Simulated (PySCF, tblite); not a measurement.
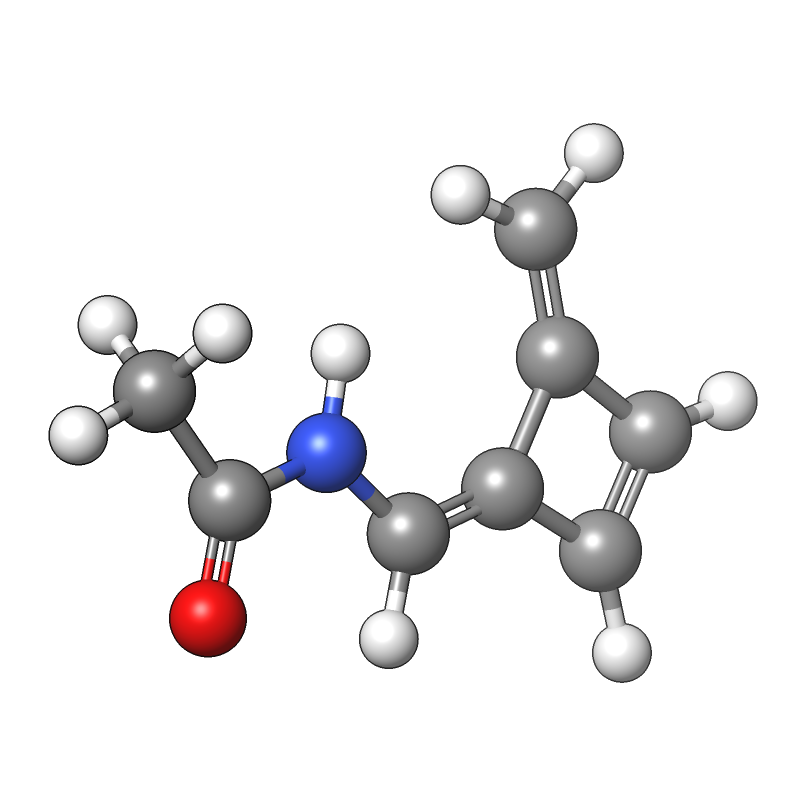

Colours: carbon grey, nitrogen blue, oxygen red, hydrogen white.

The computed structure is the end point of a GFN2-xTB optimisation. A GFN2-xTB frequency run at this geometry shows a minimum.

> Which formula does it have?

C8H9NO, 19 atoms: 8 carbon, 9 hydrogen, 1 nitrogen and 1 oxygen.

> Name functional groups in it.

Among them: amide, alkene.

> How many bonds of each kind are drawn?

8 C–H, 7 C–C, 2 C–N, 1 C–O, 1 N–H.

More results for the same structure follow; atom numbers are the same in all pictures, views and colours differ.

## Shape

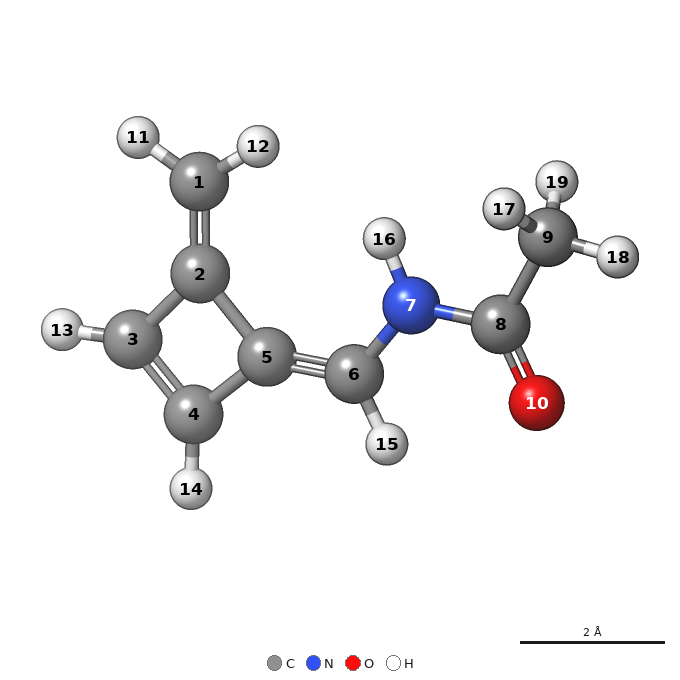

Numbered structure. A GFN2-xTB frequency run at this geometry shows a minimum.

List the bonds and their lengths. Leave out bonds to hydrogen.

```json
{"bond": "C1–C2", "length (Å)": "1.322", "order": "double"}
{"bond": "C2–C3", "length (Å)": "1.475", "order": "single"}
{"bond": "C2–C5", "length (Å)": "1.497", "order": "single"}
{"bond": "C3–C4", "length (Å)": "1.352", "order": "double"}
{"bond": "C4–C5", "length (Å)": "1.467", "order": "single"}
{"bond": "C5–C6", "length (Å)": "1.330", "order": "double"}
{"bond": "C6–N7", "length (Å)": "1.384", "order": "single"}
{"bond": "N7–C8", "length (Å)": "1.368", "order": "single"}
{"bond": "C8–C9", "length (Å)": "1.513", "order": "single"}
{"bond": "C8–O10", "length (Å)": "1.209", "order": "double"}
```

## Electronic properties

A GFN2-xTB frequency run at this geometry shows a minimum. Properties computed with PBE0/pcSseg-1, gas phase (PySCF 2.14.0).

> Give the HOMO–LUMO gap at this level.

5.14 eV.

> What is the dipole moment?

3.11 D.

> Estimate the HOMO energy (Kohn–Sham orbital).

−6.13 eV.

## Ring current

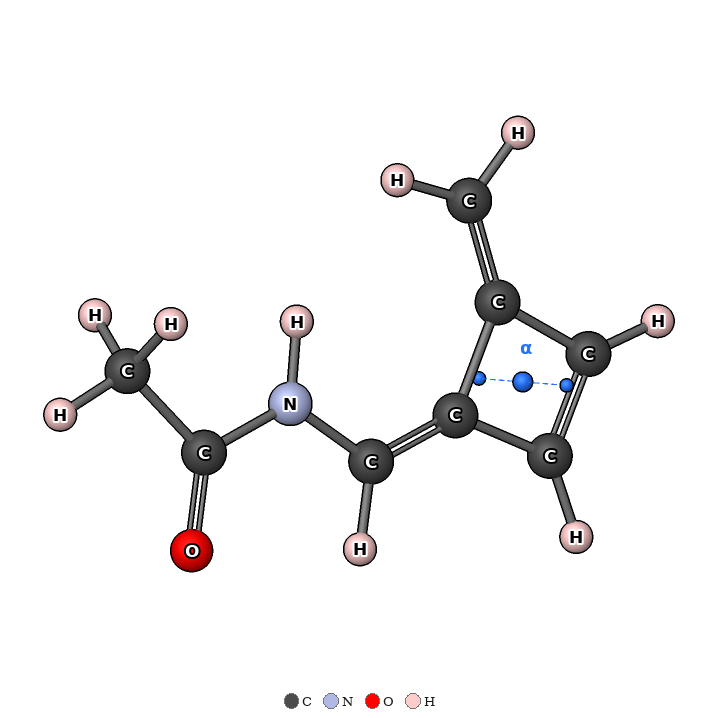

The small points mark where nucleus-independent chemical shifts (NICS) were computed: at the centre of each lettered ring and 1 Å above and below it. A GFN2-xTB frequency run at this geometry shows a minimum. Properties computed with GIAO PBE0/pcSseg-1 NMR shielding, non-relativistic, gas phase (PySCF 2.14.0).

Give NICS(0), NICS(1) and the out-of-plane component NICS(1)zz for each ring (means of the two sides).

```
ring  members  NICS(0)  NICS(1)  NICS(1)zz
   α       C4      4.9     −1.5        5.8
```

Values in ppm.

## NMR shielding

The questions are on isotropic NMR shieldings of the C atoms. A GFN2-xTB frequency run at this geometry shows a minimum. Level of theory: GIAO PBE0/pcSseg-1 NMR shielding, non-relativistic, gas phase (PySCF 2.14.0).

List the isotropic NMR shieldings of the C atoms.

```csv
atom,σ (ppm)
C1,86.2
C2,30.9
C3,41.1
C4,31.6
C5,60.3
C6,70.4
C8,20.4
C9,162.6
```

Wall time with 19 atoms in the input: PBE0/pcSseg-1 NMR shielding in PySCF, 37 s, on one thread of Arm Neoverse V1. The hosts were shared with other jobs.
